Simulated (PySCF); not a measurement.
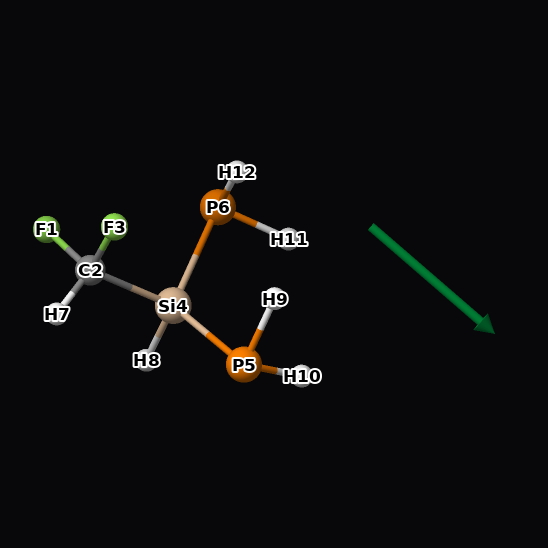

The arrow beside the molecule shows the direction of the dipole moment, from the negative to the positive end (its length means nothing). The computed structure is the end point of a PBE0-D3(BJ)/def2-SVP optimisation. No frequency run is at hand to confirm it as a minimum. Level of theory: B3LYP/6-31G*, gas phase (PySCF 2.14.0).

### How large is the dipole moment?

1.69 D; it points from the side of F1 to the side of H10 (the outermost atoms at the two ends).

Time and hardware: the B3LYP/6-31G* indirect spin-spin coupling run behind this (12 atoms in its input) took 39 s of wall time on one thread of Arm Neoverse N1, with a peak memory of 0.67 GiB. The host was shared, so the time is rough.
